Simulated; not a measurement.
# WHCl$_{5}$: molecular dynamics (part 1 of 4)

The run: molecular dynamics of WHCl$_{5}$. Method and program: RHF/def2-SVP.

One setting was made poor on purpose. It belongs to a series of runs on one base structure; here: dynamics from the start. Figures and captions count atoms from 1; the log counts them from 0 in places.

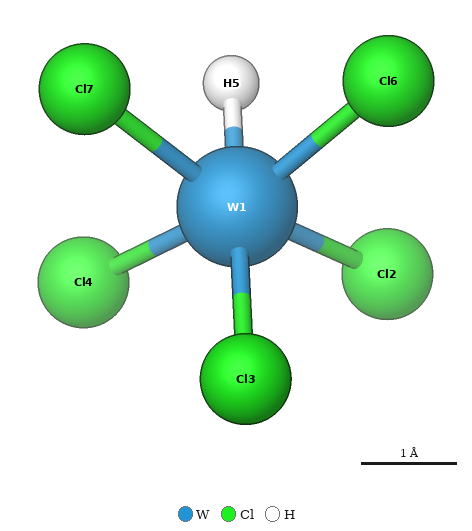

*The structure as given in the input (ball-and-stick view, seen at a tilt; atoms are numbered from 1 in the order of the input). Sticks mark near contacts.*

Bond lengths as drawn: Cl–W 2.29 to 2.35 Å and H–W 1.68 Å.

### Input
```yaml
crystal:
  periodic: [false, false, false]
  atoms:
    - { symbol: W, position_ang: [0.195362, 0.0, 0.0] }
    - { symbol: Cl, position_ang: [-0.146286, 0.0, 2.263427] }
    - { symbol: Cl, position_ang: [2.545919, 0.0, 0.0] }
    - { symbol: Cl, position_ang: [-0.146286, 2.263427, 0.0] }
    - { symbol: H, position_ang: [-1.486139, 0.0, 0.0] }
    - { symbol: Cl, position_ang: [-0.146286, -2.263427, 0.0] }
    - { symbol: Cl, position_ang: [-0.146286, 0.0, -2.263427] }
basis:
  gaussian: { orbitals: def2-SVP }
hamiltonian:
  xc: hf
md:
  timestep: 0.25
  n_steps: 250
  ensemble: nvt_nose_hoover
  temperature: 400.0
  initial_velocities: maxwell_boltzmann
  seed: 858030
  nose_hoover: { tau: 1.0, chain_length: 1 }
```

Run as:
```bash
dft run input.yaml --threads 4 --pin off --max-ram 5120MiB --backend cpu --events-out ev --progress --plain --runs-dir out
```

### The program's output
```
Engine: dft, aarch64-unknown-linux-gnu
Functional definition: HF
  exchange = exact_x
  correlation = 0
1263 factors; integrals over basis functions are off by at most 1.4e-4 eV
mean field evaluation 1: about -64313.8417 eV, gradient 5.8e1 eV
mean field evaluation 2: about -64314.1341 eV, gradient 5.9e1 eV
mean field evaluation 4: about -64322.8884 eV, gradient 3.6e0 eV
mean field evaluation 8: about -64323.0029 eV, gradient 6.7e-1 eV
mean field evaluation 16: about -64312.6439 eV, gradient 3.7e1 eV
mean field -64323.00794052 eV, -2363.8269421135 hartree, gradient 2.6e-5 eV, S^2 0.000000; 0 other end points of the search recorded, 0 dependent functions left out
the calculation of the forces begins
reference -64323.00794052 eV, -2363.8269421135 hartree; 50, 50 occupied and 77, 77 virtual orbitals, 1263 factors
md step     0: t =     0.00 fs  T =   400.0 K  F+E_penalty+E_count = -64323.00794052 eV  E_kin = 0.258520 eV  conserved = -64322.74942053 eV  (56 SCF iters)
these checks for a lower state are left out or cut short: starts, cluster_reference, orbital_swaps, neighbouring_geometries, increment
1263 factors; integrals over basis functions are off by at most 1.4e-4 eV
mean field evaluation 32: about -64323.0078 eV, gradient 2.0e-5 eV
mean field -64323.00776317 eV, -2363.8269355961 hartree, gradient 2.0e-5 eV, S^2 0.000000; 0 other end points of the search recorded, 0 dependent functions left out
the calculation of the forces begins
reference -64323.00776317 eV, -2363.8269355961 hartree; 50, 50 occupied and 77, 77 virtual orbitals, 1263 factors
md step     1: t =     0.25 fs  T =   399.7 K  F+E_penalty+E_count = -64323.00776317 eV  E_kin = 0.258345 eV  conserved = -64322.74942111 eV  (48 SCF iters)
[... from here on the SCF iterations and repeated set-up lines of each step are left out, up to the last step ...]
md step     2: t =     0.50 fs  T =   398.9 K  F+E_penalty+E_count = -64323.00722288 eV  E_kin = 0.257834 eV  conserved = -64322.74942129 eV  (48 SCF iters)
md step     3: t =     0.75 fs  T =   397.7 K  F+E_penalty+E_count = -64323.00631972 eV  E_kin = 0.257051 eV  conserved = -64322.74942107 eV  (49 SCF iters)
md step     4: t =     1.00 fs  T =   396.3 K  F+E_penalty+E_count = -64323.00505983 eV  E_kin = 0.256097 eV  conserved = -64322.74942046 eV  (49 SCF iters)
md step     5: t =     1.25 fs  T =   394.7 K  F+E_penalty+E_count = -64323.00345483 eV  E_kin = 0.255099 eV  conserved = -64322.74941947 eV  (49 SCF iters)
md step     6: t =     1.50 fs  T =   393.3 K  F+E_penalty+E_count = -64323.00152099 eV  E_kin = 0.254192 eV  conserved = -64322.74941815 eV  (48 SCF iters)
md step     7: t =     1.75 fs  T =   392.2 K  F+E_penalty+E_count = -64322.99927835 eV  E_kin = 0.253503 eV  conserved = -64322.74941657 eV  (49 SCF iters)
md step     8: t =     2.00 fs  T =   391.7 K  F+E_penalty+E_count = -64322.99674985 eV  E_kin = 0.253138 eV  conserved = -64322.74941487 eV  (48 SCF iters)
md step     9: t =     2.25 fs  T =   391.7 K  F+E_penalty+E_count = -64322.99396003 eV  E_kin = 0.253166 eV  conserved = -64322.74941284 eV  (49 SCF iters)
md step    10: t =     2.50 fs  T =   392.4 K  F+E_penalty+E_count = -64322.99093538 eV  E_kin = 0.253614 eV  conserved = -64322.74941081 eV  (48 SCF iters)
md step    11: t =     2.75 fs  T =   393.7 K  F+E_penalty+E_count = -64322.98770270 eV  E_kin = 0.254464 eV  conserved = -64322.74940859 eV  (49 SCF iters)
md step    12: t =     3.00 fs  T =   395.6 K  F+E_penalty+E_count = -64322.98428972 eV  E_kin = 0.255646 eV  conserved = -64322.74940636 eV  (49 SCF iters)
md step    13: t =     3.25 fs  T =   397.7 K  F+E_penalty+E_count = -64322.98072427 eV  E_kin = 0.257054 eV  conserved = -64322.74940418 eV  (49 SCF iters)
md step    14: t =     3.50 fs  T =   400.0 K  F+E_penalty+E_count = -64322.97703424 eV  E_kin = 0.258548 eV  conserved = -64322.74940212 eV  (49 SCF iters)
md step    15: t =     3.75 fs  T =   402.2 K  F+E_penalty+E_count = -64322.97324709 eV  E_kin = 0.259972 eV  conserved = -64322.74940018 eV  (49 SCF iters)
md step    16: t =     4.00 fs  T =   404.1 K  F+E_penalty+E_count = -64322.96938959 eV  E_kin = 0.261171 eV  conserved = -64322.74939845 eV  (38 SCF iters)
md step    17: t =     4.25 fs  T =   405.4 K  F+E_penalty+E_count = -64322.96548708 eV  E_kin = 0.262013 eV  conserved = -64322.74939696 eV  (37 SCF iters)
md step    18: t =     4.50 fs  T =   406.0 K  F+E_penalty+E_count = -64322.96156275 eV  E_kin = 0.262407 eV  conserved = -64322.74939571 eV  (49 SCF iters)
md step    19: t =     4.75 fs  T =   405.9 K  F+E_penalty+E_count = -64322.95763684 eV  E_kin = 0.262312 eV  conserved = -64322.74939473 eV  (49 SCF iters)
md step    20: t =     5.00 fs  T =   405.0 K  F+E_penalty+E_count = -64322.95372574 eV  E_kin = 0.261752 eV  conserved = -64322.74939403 eV  (49 SCF iters)
md step    21: t =     5.25 fs  T =   403.5 K  F+E_penalty+E_count = -64322.94984127 eV  E_kin = 0.260803 eV  conserved = -64322.74939363 eV  (49 SCF iters)
md step    22: t =     5.50 fs  T =   401.7 K  F+E_penalty+E_count = -64322.94599042 eV  E_kin = 0.259591 eV  conserved = -64322.74939377 eV  (49 SCF iters)
md step    23: t =     5.75 fs  T =   399.6 K  F+E_penalty+E_count = -64322.94217393 eV  E_kin = 0.258266 eV  conserved = -64322.74939391 eV  (70 SCF iters)
md step    24: t =     6.00 fs  T =   397.6 K  F+E_penalty+E_count = -64322.93838797 eV  E_kin = 0.256989 eV  conserved = -64322.74939431 eV  (49 SCF iters)
md step    25: t =     6.25 fs  T =   396.0 K  F+E_penalty+E_count = -64322.93462329 eV  E_kin = 0.255910 eV  conserved = -64322.74939487 eV  (49 SCF iters)
md step    26: t =     6.50 fs  T =   394.8 K  F+E_penalty+E_count = -64322.93086605 eV  E_kin = 0.255147 eV  conserved = -64322.74939541 eV  (49 SCF iters)
md step    27: t =     6.75 fs  T =   394.2 K  F+E_penalty+E_count = -64322.92709932 eV  E_kin = 0.254779 eV  conserved = -64322.74939618 eV  (50 SCF iters)
md step    28: t =     7.00 fs  T =   394.3 K  F+E_penalty+E_count = -64322.92330322 eV  E_kin = 0.254836 eV  conserved = -64322.74939697 eV  (49 SCF iters)
md step    29: t =     7.25 fs  T =   395.0 K  F+E_penalty+E_count = -64322.91945691 eV  E_kin = 0.255297 eV  conserved = -64322.74939770 eV  (50 SCF iters)
md step    30: t =     7.50 fs  T =   396.2 K  F+E_penalty+E_count = -64322.91553998 eV  E_kin = 0.256093 eV  conserved = -64322.74939828 eV  (49 SCF iters)
md step    31: t =     7.75 fs  T =   397.8 K  F+E_penalty+E_count = -64322.91153412 eV  E_kin = 0.257116 eV  conserved = -64322.74939863 eV  (48 SCF iters)
md step    32: t =     8.00 fs  T =   399.6 K  F+E_penalty+E_count = -64322.90742487 eV  E_kin = 0.258232 eV  conserved = -64322.74939867 eV  (49 SCF iters)
md step    33: t =     8.25 fs  T =   401.2 K  F+E_penalty+E_count = -64322.90320339 eV  E_kin = 0.259295 eV  conserved = -64322.74939832 eV  (50 SCF iters)
md step    34: t =     8.50 fs  T =   402.6 K  F+E_penalty+E_count = -64322.89886811 eV  E_kin = 0.260169 eV  conserved = -64322.74939751 eV  (50 SCF iters)
md step    35: t =     8.75 fs  T =   403.4 K  F+E_penalty+E_count = -64322.89442612 eV  E_kin = 0.260748 eV  conserved = -64322.74939617 eV  (49 SCF iters)
md step    36: t =     9.00 fs  T =   403.8 K  F+E_penalty+E_count = -64322.88989412 eV  E_kin = 0.260968 eV  conserved = -64322.74939429 eV  (49 SCF iters)
md step    37: t =     9.25 fs  T =   403.6 K  F+E_penalty+E_count = -64322.88529895 eV  E_kin = 0.260820 eV  conserved = -64322.74939183 eV  (48 SCF iters)
md step    38: t =     9.50 fs  T =   402.8 K  F+E_penalty+E_count = -64322.88067743 eV  E_kin = 0.260355 eV  conserved = -64322.74938884 eV  (49 SCF iters)
md step    39: t =     9.75 fs  T =   401.8 K  F+E_penalty+E_count = -64322.87607558 eV  E_kin = 0.259672 eV  conserved = -64322.74938522 eV  (49 SCF iters)
md step    40: t =    10.00 fs  T =   400.6 K  F+E_penalty+E_count = -64322.87154800 eV  E_kin = 0.258909 eV  conserved = -64322.74938131 eV  (48 SCF iters)
md step    41: t =    10.25 fs  T =   399.5 K  F+E_penalty+E_count = -64322.86715548 eV  E_kin = 0.258219 eV  conserved = -64322.74937711 eV  (49 SCF iters)
md step    42: t =    10.50 fs  T =   398.8 K  F+E_penalty+E_count = -64322.86296371 eV  E_kin = 0.257756 eV  conserved = -64322.74937276 eV  (48 SCF iters)
md step    43: t =    10.75 fs  T =   398.6 K  F+E_penalty+E_count = -64322.85904103 eV  E_kin = 0.257647 eV  conserved = -64322.74936841 eV  (47 SCF iters)
md step    44: t =    11.00 fs  T =   399.2 K  F+E_penalty+E_count = -64322.85545621 eV  E_kin = 0.257980 eV  conserved = -64322.74936426 eV  (48 SCF iters)
md step    45: t =    11.25 fs  T =   400.4 K  F+E_penalty+E_count = -64322.85227600 eV  E_kin = 0.258786 eV  conserved = -64322.74936049 eV  (48 SCF iters)
md step    46: t =    11.50 fs  T =   402.3 K  F+E_penalty+E_count = -64322.84956253 eV  E_kin = 0.260033 eV  conserved = -64322.74935727 eV  (48 SCF iters)
md step    47: t =    11.75 fs  T =   404.8 K  F+E_penalty+E_count = -64322.84737045 eV  E_kin = 0.261626 eV  conserved = -64322.74935479 eV  (48 SCF iters)
md step    48: t =    12.00 fs  T =   407.6 K  F+E_penalty+E_count = -64322.84574393 eV  E_kin = 0.263408 eV  conserved = -64322.74935314 eV  (48 SCF iters)
md step    49: t =    12.25 fs  T =   410.3 K  F+E_penalty+E_count = -64322.84471391 eV  E_kin = 0.265181 eV  conserved = -64322.74935248 eV  (48 SCF iters)
md step    50: t =    12.50 fs  T =   412.7 K  F+E_penalty+E_count = -64322.84429541 eV  E_kin = 0.266725 eV  conserved = -64322.74935284 eV  (48 SCF iters)
md step    51: t =    12.75 fs  T =   414.4 K  F+E_penalty+E_count = -64322.84448573 eV  E_kin = 0.267827 eV  conserved = -64322.74935421 eV  (48 SCF iters)
md step    52: t =    13.00 fs  T =   415.2 K  F+E_penalty+E_count = -64322.84526361 eV  E_kin = 0.268315 eV  conserved = -64322.74935643 eV  (67 SCF iters)
md step    53: t =    13.25 fs  T =   414.8 K  F+E_penalty+E_count = -64322.84659035 eV  E_kin = 0.268085 eV  conserved = -64322.74935962 eV  (48 SCF iters)
md step    54: t =    13.50 fs  T =   413.3 K  F+E_penalty+E_count = -64322.84841117 eV  E_kin = 0.267119 eV  conserved = -64322.74936350 eV  (48 SCF iters)
md step    55: t =    13.75 fs  T =   410.8 K  F+E_penalty+E_count = -64322.85065915 eV  E_kin = 0.265491 eV  conserved = -64322.74936792 eV  (48 SCF iters)
md step    56: t =    14.00 fs  T =   407.5 K  F+E_penalty+E_count = -64322.85325917 eV  E_kin = 0.263354 eV  conserved = -64322.74937266 eV  (48 SCF iters)
md step    57: t =    14.25 fs  T =   403.7 K  F+E_penalty+E_count = -64322.85613259 eV  E_kin = 0.260921 eV  conserved = -64322.74937754 eV  (48 SCF iters)
md step    58: t =    14.50 fs  T =   399.9 K  F+E_penalty+E_count = -64322.85920147 eV  E_kin = 0.258430 eV  conserved = -64322.74938235 eV  (49 SCF iters)
md step    59: t =    14.75 fs  T =   396.3 K  F+E_penalty+E_count = -64322.86239213 eV  E_kin = 0.256122 eV  conserved = -64322.74938695 eV  (49 SCF iters)
md step    60: t =    15.00 fs  T =   393.3 K  F+E_penalty+E_count = -64322.86563780 eV  E_kin = 0.254206 eV  conserved = -64322.74939118 eV  (49 SCF iters)
md step    61: t =    15.25 fs  T =   391.2 K  F+E_penalty+E_count = -64322.86888018 eV  E_kin = 0.252843 eV  conserved = -64322.74939494 eV  (49 SCF iters)
md step    62: t =    15.50 fs  T =   390.1 K  F+E_penalty+E_count = -64322.87207024 eV  E_kin = 0.252134 eV  conserved = -64322.74939815 eV  (49 SCF iters)
md step    63: t =    15.75 fs  T =   390.1 K  F+E_penalty+E_count = -64322.87516824 eV  E_kin = 0.252111 eV  conserved = -64322.74940079 eV  (49 SCF iters)
md step    64: t =    16.00 fs  T =   391.1 K  F+E_penalty+E_count = -64322.87814341 eV  E_kin = 0.252738 eV  conserved = -64322.74940284 eV  (49 SCF iters)
md step    65: t =    16.25 fs  T =   392.9 K  F+E_penalty+E_count = -64322.88097329 eV  E_kin = 0.253914 eV  conserved = -64322.74940427 eV  (49 SCF iters)
md step    66: t =    16.50 fs  T =   395.3 K  F+E_penalty+E_count = -64322.88364324 eV  E_kin = 0.255486 eV  conserved = -64322.74940514 eV  (47 SCF iters)
md step    67: t =    16.75 fs  T =   398.0 K  F+E_penalty+E_count = -64322.88614572 eV  E_kin = 0.257259 eV  conserved = -64322.74940545 eV  (49 SCF iters)
md step    68: t =    17.00 fs  T =   400.8 K  F+E_penalty+E_count = -64322.88847988 eV  E_kin = 0.259016 eV  conserved = -64322.74940536 eV  (48 SCF iters)
md step    69: t =    17.25 fs  T =   403.1 K  F+E_penalty+E_count = -64322.89065081 eV  E_kin = 0.260548 eV  conserved = -64322.74940487 eV  (48 SCF iters)
md step    70: t =    17.50 fs  T =   404.9 K  F+E_penalty+E_count = -64322.89266905 eV  E_kin = 0.261673 eV  conserved = -64322.74940409 eV  (48 SCF iters)
md step    71: t =    17.75 fs  T =   405.8 K  F+E_penalty+E_count = -64322.89454985 eV  E_kin = 0.262265 eV  conserved = -64322.74940309 eV  (49 SCF iters)
md step    72: t =    18.00 fs  T =   405.8 K  F+E_penalty+E_count = -64322.89631222 eV  E_kin = 0.262269 eV  conserved = -64322.74940197 eV  (49 SCF iters)
md step    73: t =    18.25 fs  T =   404.9 K  F+E_penalty+E_count = -64322.89797780 eV  E_kin = 0.261709 eV  conserved = -64322.74940083 eV  (49 SCF iters)
md step    74: t =    18.50 fs  T =   403.4 K  F+E_penalty+E_count = -64322.89956969 eV  E_kin = 0.260685 eV  conserved = -64322.74939986 eV  (49 SCF iters)
md step    75: t =    18.75 fs  T =   401.3 K  F+E_penalty+E_count = -64322.90111057 eV  E_kin = 0.259353 eV  conserved = -64322.74939888 eV  (49 SCF iters)
md step    76: t =    19.00 fs  T =   399.0 K  F+E_penalty+E_count = -64322.90262210 eV  E_kin = 0.257905 eV  conserved = -64322.74939809 eV  (49 SCF iters)
md step    77: t =    19.25 fs  T =   396.9 K  F+E_penalty+E_count = -64322.90412308 eV  E_kin = 0.256537 eV  conserved = -64322.74939753 eV  (49 SCF iters)
md step    78: t =    19.50 fs  T =   395.2 K  F+E_penalty+E_count = -64322.90562851 eV  E_kin = 0.255430 eV  conserved = -64322.74939727 eV  (49 SCF iters)
md step    79: t =    19.75 fs  T =   394.1 K  F+E_penalty+E_count = -64322.90714853 eV  E_kin = 0.254723 eV  conserved = -64322.74939739 eV  (38 SCF iters)
md step    80: t =    20.00 fs  T =   393.8 K  F+E_penalty+E_count = -64322.90868759 eV  E_kin = 0.254502 eV  conserved = -64322.74939782 eV  (81 SCF iters)
md step    81: t =    20.25 fs  T =   394.2 K  F+E_penalty+E_count = -64322.91024410 eV  E_kin = 0.254787 eV  conserved = -64322.74939861 eV  (39 SCF iters)
md step    82: t =    20.50 fs  T =   395.4 K  F+E_penalty+E_count = -64322.91180988 eV  E_kin = 0.255533 eV  conserved = -64322.74939975 eV  (39 SCF iters)
md step    83: t =    20.75 fs  T =   397.1 K  F+E_penalty+E_count = -64322.91337012 eV  E_kin = 0.256637 eV  conserved = -64322.74940123 eV  (39 SCF iters)
md step    84: t =    21.00 fs  T =   399.1 K  F+E_penalty+E_count = -64322.91490349 eV  E_kin = 0.257944 eV  conserved = -64322.74940302 eV  (39 SCF iters)
md step    85: t =    21.25 fs  T =   401.2 K  F+E_penalty+E_count = -64322.91638256 eV  E_kin = 0.259267 eV  conserved = -64322.74940507 eV  (49 SCF iters)
md step    86: t =    21.50 fs  T =   402.9 K  F+E_penalty+E_count = -64322.91777461 eV  E_kin = 0.260411 eV  conserved = -64322.74940732 eV  (49 SCF iters)
md step    87: t =    21.75 fs  T =   404.1 K  F+E_penalty+E_count = -64322.91904273 eV  E_kin = 0.261195 eV  conserved = -64322.74940973 eV  (49 SCF iters)
md step    88: t =    22.00 fs  T =   404.6 K  F+E_penalty+E_count = -64322.92014719 eV  E_kin = 0.261483 eV  conserved = -64322.74941226 eV  (49 SCF iters)
md step    89: t =    22.25 fs  T =   404.1 K  F+E_penalty+E_count = -64322.92104678 eV  E_kin = 0.261199 eV  conserved = -64322.74941467 eV  (48 SCF iters)
md step    90: t =    22.50 fs  T =   402.8 K  F+E_penalty+E_count = -64322.92170100 eV  E_kin = 0.260341 eV  conserved = -64322.74941721 eV  (49 SCF iters)
md step    91: t =    22.75 fs  T =   400.7 K  F+E_penalty+E_count = -64322.92207045 eV  E_kin = 0.258984 eV  conserved = -64322.74941957 eV  (48 SCF iters)
md step    92: t =    23.00 fs  T =   398.1 K  F+E_penalty+E_count = -64322.92211878 eV  E_kin = 0.257263 eV  conserved = -64322.74942175 eV  (48 SCF iters)
md step    93: t =    23.25 fs  T =   395.1 K  F+E_penalty+E_count = -64322.92181306 eV  E_kin = 0.255361 eV  conserved = -64322.74942366 eV  (49 SCF iters)
md step    94: t =    23.50 fs  T =   392.2 K  F+E_penalty+E_count = -64322.92112431 eV  E_kin = 0.253478 eV  conserved = -64322.74942521 eV  (49 SCF iters)
md step    95: t =    23.75 fs  T =   389.6 K  F+E_penalty+E_count = -64322.92002773 eV  E_kin = 0.251811 eV  conserved = -64322.74942633 eV  (49 SCF iters)
md step    96: t =    24.00 fs  T =   387.6 K  F+E_penalty+E_count = -64322.91850273 eV  E_kin = 0.250533 eV  conserved = -64322.74942701 eV  (47 SCF iters)
md step    97: t =    24.25 fs  T =   386.5 K  F+E_penalty+E_count = -64322.91653283 eV  E_kin = 0.249772 eV  conserved = -64322.74942710 eV  (47 SCF iters)
md step    98: t =    24.50 fs  T =   386.2 K  F+E_penalty+E_count = -64322.91410618 eV  E_kin = 0.249604 eV  conserved = -64322.74942660 eV  (48 SCF iters)
md step    99: t =    24.75 fs  T =   386.9 K  F+E_penalty+E_count = -64322.91121581 eV  E_kin = 0.250048 eV  conserved = -64322.74942549 eV  (49 SCF iters)
md step   100: t =    25.00 fs  T =   388.5 K  F+E_penalty+E_count = -64322.90786043 eV  E_kin = 0.251060 eV  conserved = -64322.74942376 eV  (48 SCF iters)
md step   101: t =    25.25 fs  T =   390.7 K  F+E_penalty+E_count = -64322.90404536 eV  E_kin = 0.252540 eV  conserved = -64322.74942141 eV  (49 SCF iters)
md step   102: t =    25.50 fs  T =   393.5 K  F+E_penalty+E_count = -64322.89978365 eV  E_kin = 0.254339 eV  conserved = -64322.74941848 eV  (49 SCF iters)
md step   103: t =    25.75 fs  T =   396.5 K  F+E_penalty+E_count = -64322.89509709 eV  E_kin = 0.256276 eV  conserved = -64322.74941502 eV  (49 SCF iters)
md step   104: t =    26.00 fs  T =   399.4 K  F+E_penalty+E_count = -64322.89001683 eV  E_kin = 0.258151 eV  conserved = -64322.74941112 eV  (49 SCF iters)
md step   105: t =    26.25 fs  T =   401.9 K  F+E_penalty+E_count = -64322.88458356 eV  E_kin = 0.259771 eV  conserved = -64322.74940687 eV  (49 SCF iters)
md step   106: t =    26.50 fs  T =   403.8 K  F+E_penalty+E_count = -64322.87884680 eV  E_kin = 0.260974 eV  conserved = -64322.74940242 eV  (47 SCF iters)
md step   107: t =    26.75 fs  T =   404.8 K  F+E_penalty+E_count = -64322.87286333 eV  E_kin = 0.261652 eV  conserved = -64322.74939790 eV  (48 SCF iters)
md step   108: t =    27.00 fs  T =   405.0 K  F+E_penalty+E_count = -64322.86669484 eV  E_kin = 0.261765 eV  conserved = -64322.74939346 eV  (48 SCF iters)
md step   109: t =    27.25 fs  T =   404.4 K  F+E_penalty+E_count = -64322.86040490 eV  E_kin = 0.261348 eV  conserved = -64322.74938925 eV  (48 SCF iters)
md step   110: t =    27.50 fs  T =   403.1 K  F+E_penalty+E_count = -64322.85405570 eV  E_kin = 0.260504 eV  conserved = -64322.74938539 eV  (49 SCF iters)
md step   111: t =    27.75 fs  T =   401.3 K  F+E_penalty+E_count = -64322.84770489 eV  E_kin = 0.259390 eV  conserved = -64322.74938201 eV  (48 SCF iters)
md step   112: t =    28.00 fs  T =   399.5 K  F+E_penalty+E_count = -64322.84140301 eV  E_kin = 0.258191 eV  conserved = -64322.74937918 eV  (40 SCF iters)
md step   113: t =    28.25 fs  T =   397.8 K  F+E_penalty+E_count = -64322.83519162 eV  E_kin = 0.257099 eV  conserved = -64322.74937695 eV  (41 SCF iters)
md step   114: t =    28.50 fs  T =   396.5 K  F+E_penalty+E_count = -64322.82910237 eV  E_kin = 0.256280 eV  conserved = -64322.74937530 eV  (40 SCF iters)
md step   115: t =    28.75 fs  T =   395.9 K  F+E_penalty+E_count = -64322.82315710 eV  E_kin = 0.255864 eV  conserved = -64322.74937418 eV  (65 SCF iters)
md step   116: t =    29.00 fs  T =   396.0 K  F+E_penalty+E_count = -64322.81736862 eV  E_kin = 0.255923 eV  conserved = -64322.74937355 eV  (40 SCF iters)
md step   117: t =    29.25 fs  T =   396.8 K  F+E_penalty+E_count = -64322.81174219 eV  E_kin = 0.256465 eV  conserved = -64322.74937332 eV  (40 SCF iters)
md step   118: t =    29.50 fs  T =   398.3 K  F+E_penalty+E_count = -64322.80627752 eV  E_kin = 0.257437 eV  conserved = -64322.74937333 eV  (47 SCF iters)
md step   119: t =    29.75 fs  T =   400.3 K  F+E_penalty+E_count = -64322.80097103 eV  E_kin = 0.258725 eV  conserved = -64322.74937346 eV  (49 SCF iters)
md step   120: t =    30.00 fs  T =   402.6 K  F+E_penalty+E_count = -64322.79581817 eV  E_kin = 0.260174 eV  conserved = -64322.74937361 eV  (48 SCF iters)
```

Cost: the run behind this (7 atoms in its input) needed 7.5 min on 4 threads of Arm Neoverse V1, with a peak memory of 0.4 GiB. The host was shared with other jobs. The program was a development build.
